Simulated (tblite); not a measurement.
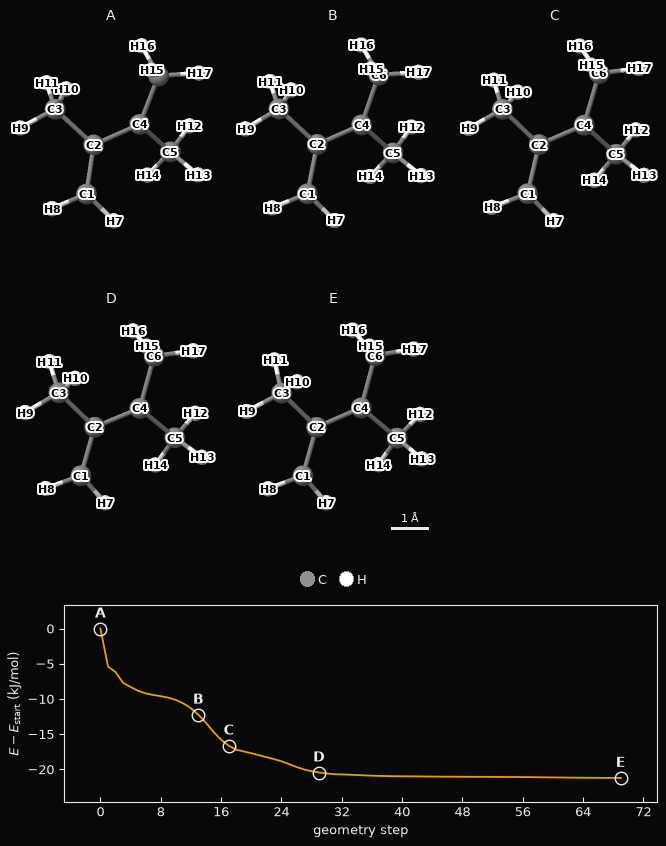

Frames of a relaxation of C6H11 (multiplicity 2), marked on the history of the run. The picture is a ball-and-stick view, seen at a tilt.

Level of theory: GFN2-xTB geometry optimisation, gas phase in tblite. 

**Describe the path.**

H7 moves most after the best rigid fit: 0.53 Å. By element the largest moves are H 0.53 Å, C 0.33 Å. Among the contacts that change: C2–C4 1.460 → 1.397 Å, C1–C2 1.345 → 1.370 Å, C2–C3 1.489 → 1.507 Å, C1–H8 1.087 → 1.075 Å. Bond angles that change, for instance: C1–C2–C3 121.4° → 118.0°, H12–C5–H14 106.0° → 108.5°, C1–C2–C4 121.4° → 123.6°. Among other motions, groups turn about C2–C4 by about 25°. After 69 geometry steps the energy has fallen by 21.2 kJ/mol. The run took 0.34 s on 1 thread of Arm Neoverse V1, with other jobs on the host. From step 0 to 13: H8 moves most (0.15 Å), energy −12.2 kJ/mol. From step 13 to 17: H8 moves most (0.21 Å), energy −4.39 kJ/mol. From step 17 to 29: H7 moves most (0.20 Å), energy −3.82 kJ/mol. From step 29 to 69: H11 moves most (0.12 Å), energy −0.77 kJ/mol.
